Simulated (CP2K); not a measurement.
# CH8BNSi (SMILES BN(C)[SiH3]) at PM3

What is the vertical singlet–triplet gap of CH8BNSi at PM3? 

Program for the calculation: CP2K 2026.2.

5 further runs of the same task are left out: 2 that didn't finish, 3 set aside as unsound or not needed.

## (1) The system as given

CH8BNSi has 12 atoms, charge 0, and is taken as a singlet. As SMILES, `BN(C)[SiH3]`. The coordinates come from a PBE0-D4/def2-TZVP relaxation.

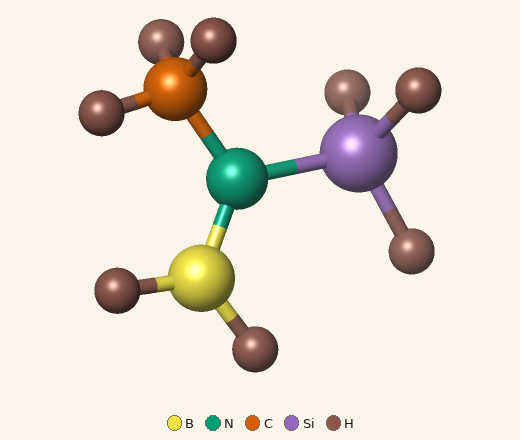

The structure, seen from a chosen angle (boron yellow, nitrogen teal, carbon orange, silicon purple, hydrogen brown).

## (2) A single-point energy at PM3

Input file molecule.xyz:

```xyz
12

B      0.889800     0.833600     1.104200
N      0.070800     0.136300     0.215000
C     -1.362600    -0.009500     0.440600
Si     0.692900    -0.617800    -1.237300
H      2.061000     0.924100     0.872700
H      0.404800     1.328800     2.083400
H     -1.643400     0.494400     1.365400
H     -1.938000     0.428000    -0.381600
H     -1.644100    -1.064500     0.520900
H      0.397600    -2.076100    -1.200500
H      2.150200    -0.383200    -1.324900
H     -0.002200    -0.049200    -2.424100
```

Input file mol.inp:

```
&GLOBAL
    PROJECT mol
    RUN_TYPE ENERGY
    PRINT_LEVEL MEDIUM
&END GLOBAL
&FORCE_EVAL
    METHOD QS
    &DFT
        &QS
            METHOD PM3
            EPS_DEFAULT 1.0E-10
            &SE
                &COULOMB
                    CUTOFF [angstrom] 50
                    RC_RANGE [angstrom] 0
                &END COULOMB
                &EXCHANGE
                    CUTOFF [angstrom] 50
                    RC_RANGE [angstrom] 0
                &END EXCHANGE
            &END SE
        &END QS
        &POISSON
            PERIODIC NONE
            POISSON_SOLVER ANALYTIC
        &END POISSON
        &SCF
            SCF_GUESS ATOMIC
            EPS_SCF 1.0E-06
            MAX_SCF 80
            ADDED_MOS 2
            &DIAGONALIZATION
                ALGORITHM STANDARD
            &END DIAGONALIZATION
            &MIXING
                METHOD DIRECT_P_MIXING
                ALPHA 0.4
            &END MIXING
        &END SCF
        &PRINT
            &MOMENTS
                PERIODIC F
                REFERENCE COM
                MAX_MOMENT 1
            &END MOMENTS
            &MO ON
                ENERGIES T
                OCCUPATION_NUMBERS T
                NDIGITS 6
                &EACH
                    QS_SCF 0
                &END EACH
                ADD_LAST NUMERIC
            &END MO
            &HIRSHFELD OFF
            &END HIRSHFELD
        &END PRINT
    &END DFT
    &SUBSYS
        &CELL
            ABC 20.1 19.4 20.5
            PERIODIC NONE
        &END CELL
        &TOPOLOGY
            COORD_FILE_NAME molecule.xyz
            COORD_FILE_FORMAT XYZ
            &CENTER_COORDINATES
            &END CENTER_COORDINATES
        &END TOPOLOGY
    &END SUBSYS
&END FORCE_EVAL
```

On the command line:

```console
$ OMP_NUM_THREADS=1 cp2k.psmp mol.inp > mol.out
```

What it wrote:

```text
CP2K| version string:                                       CP2K version 2026.2
[...]
 GLOBAL| Method name                                                        CP2K
[...]
 GLOBAL| Run type                                                         ENERGY
[...]
                             - Atoms:                                         12
[...]
                             - Spherical basis functions:                     24
[...]
 Number of electrons:                                                         24
[...]
     1 P_Mix/Diag. 0.40E+00    0.0     0.82066964       -13.6356378180 -1.36E+01
[...]
    20 DIIS/Diag.  0.13E-06    0.0     0.00000033       -19.6634404438 -4.31E-12
  *** SCF run converged in    20 steps ***
  Core-core repulsion energy [eV]:                           1390.81523481160457
  Core Hamiltonian energy [eV]:                              -778.48081748900904
  Two-electron integral energy [eV]:                        -2294.80768635819777
  Electronic energy [eV]:                                   -1925.88466066810815
  Total energy [eV]:                                         -535.06942585650347
  Atomic reference energy [eV]:                               534.29853648289873
  Heat of formation [kcal/mol]:                               -17.77713268159249
[...]
 SE_DIPOLE| Moment [Debye]          0.99110478       0.69955808       0.83675236
 SE_DIPOLE| Derivative [a.u.]       0.00000000       0.00000000       0.00000000
 ENERGY| Total FORCE_EVAL ( QS ) energy [hartree]            -19.663440443790002
[...]
```

Run time: 0.22 s. Hardware: 1 thread of Arm Neoverse V2, shared host.

## (3) The triplet

molecule.xyz is that of step 2.

Input file molecule.inp:

```
&force_eval
   method QS
   &dft
      multiplicity 3
      unrestricted_kohn_sham T
      &qs
         method PM3
         eps_default 1.0E-10
         &se
            &coulomb
               cutoff [angstrom] 50
               rc_range [angstrom] 0
            &end coulomb
            &exchange
               cutoff [angstrom] 50
               rc_range [angstrom] 0
            &end exchange
         &end se
      &end qs
      # cluster boundary conditions
      &poisson
         periodic NONE
         poisson_solver ANALYTIC
      &end poisson
      # self-consistent field
      &scf
         scf_guess ATOMIC
         eps_scf 1.0E-06
         max_scf 80
         added_mos 2
         &diagonalization
            algorithm STANDARD
         &end diagonalization
         &mixing
            method DIRECT_P_MIXING
            alpha 0.4
         &end mixing
      &end scf
      # extra output
      &print
         &moments
            periodic F
            reference COM
            max_moment 1
         &end moments
         &mo ON
            energies T
            occupation_numbers T
            ndigits 6
            &each
               qs_scf 0
            &end each
            add_last NUMERIC
         &end mo
         &hirshfeld OFF
         &end hirshfeld
      &end print
   &end dft
   &subsys
      # box in angstrom
      &cell
         abc 20.1 19.4 20.5
         periodic NONE
      &end cell
      &topology
         coord_file_name molecule.xyz
         coord_file_format XYZ
         &center_coordinates
         &end center_coordinates
      &end topology
   &end subsys
&end force_eval
&global
   project molecule
   run_type ENERGY
   print_level MEDIUM
&end global
```

On the command line:

```console
$ OMP_NUM_THREADS=1 cp2k.psmp -i molecule.inp -o molecule.out
```

What it wrote:

```text
CP2K| version string:                                       CP2K version 2026.2
[...]
 GLOBAL| Method name                                                        CP2K
[...]
 GLOBAL| Run type                                                         ENERGY
[...]
                             - Atoms:                                         12
[...]
                             - Spherical basis functions:                     24
[...]
 Number of electrons:                                                         13
[...]
     1 P_Mix/Diag. 0.40E+00    0.0     0.42590124       -13.6356378180 -1.36E+01
[...]
    23 DIIS/Diag.  0.56E-07    0.0     0.00000087       -19.5691828775 -1.46E-12
  *** SCF run converged in    23 steps ***
  Core-core repulsion energy [eV]:                           1390.81523481160457
  Core Hamiltonian energy [eV]:                              -769.82875158235117
  Two-electron integral energy [eV]:                        -2306.98206053415743
  Electronic energy [eV]:                                   -1923.31978184942977
  Total energy [eV]:                                         -532.50454703782543
  Atomic reference energy [eV]:                               534.29853648289873
  Heat of formation [kcal/mol]:                                41.37038268580338
[...]
 SE_DIPOLE| Moment [Debye]          1.59231019      -0.66620920      -1.62376509
 SE_DIPOLE| Derivative [a.u.]       0.00000000       0.00000000       0.00000000
 ENERGY| Total FORCE_EVAL ( QS ) energy [hartree]            -19.569182877464133
[...]
```

Wall time 0.26 s (1 thread of Arm Neoverse V2, shared host).

## (4) What came out

At PM3:

```
                                        quantity           value
                           singlet: total energy    -19.66344 Eh
                          singlet: dipole moment          1.47 D
                            singlet: HOMO energy        -9.25 eV
                            singlet: LUMO energy         0.35 eV
                          singlet: HOMO–LUMO gap         9.60 eV
                      singlet: heat of formation  -17.8 kcal/mol
                           triplet: total energy    -19.56918 Eh
                          triplet: dipole moment          2.37 D
     triplet: HOMO energy (highest over α and β)        -6.21 eV
      triplet: LUMO energy (lowest over α and β)        -1.88 eV
                      triplet: heat of formation   41.4 kcal/mol
vertical energy of the triplet above the singlet        2.565 eV
```

**Reading.** At this shape the triplet lies 2.56 eV (247 kJ/mol) above the singlet.
